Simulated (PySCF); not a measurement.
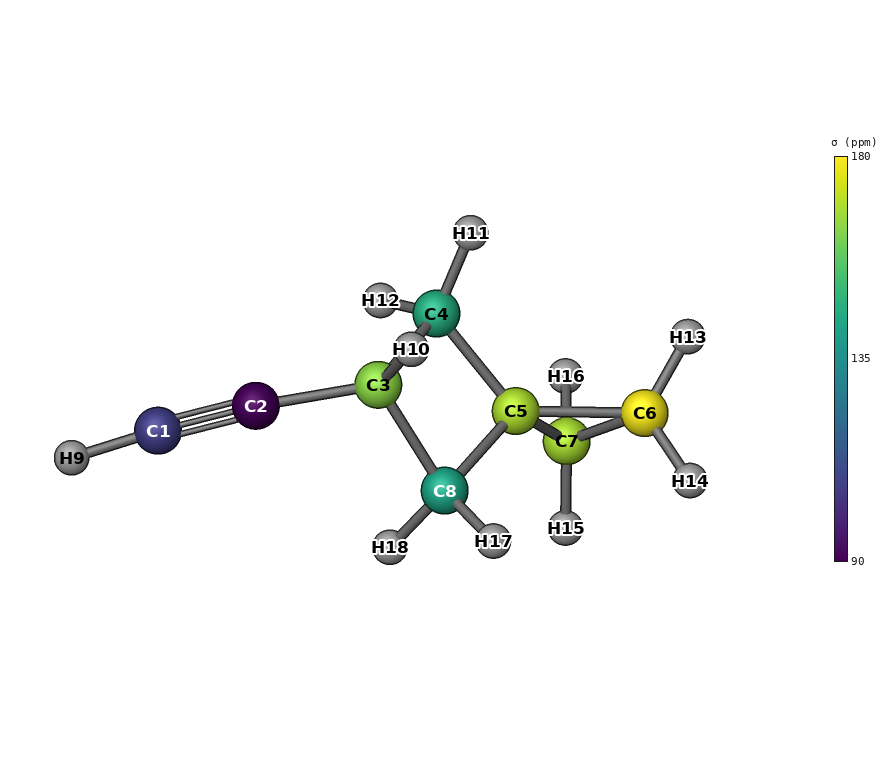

Atoms are coloured by their isotropic NMR shieldings (C only, the others grey). Geometry: a frame of a GFN2-xTB molecular-dynamics simulation, not a minimum. Method: GIAO PBE0/pcSseg-1 NMR shielding, non-relativistic, gas phase (PySCF 2.14.0).

Which C atom is the most shielded (lowest chemical shift)?

Answer. C6 (178.4 ppm).

Which C atom is the least shielded (highest chemical shift)?

Answer. C2 (91.0 ppm).

How wide is the range of C shifts?

Answer. 87.4 ppm.

List the isotropic NMR shieldings of the C atoms.

```csv
atom,σ (ppm)
C1,106.9
C2,91.0
C3,164.4
C4,146.0
C5,169.0
C6,178.4
C7,168.1
C8,143.1
```

Cost: the PBE0/pcSseg-1 NMR shielding run behind this (18 atoms in its input) needed 31 s on one thread of Intel Xeon Platinum 8488C, with a peak memory of 0.83 GiB. The host was shared, so the time is rough.
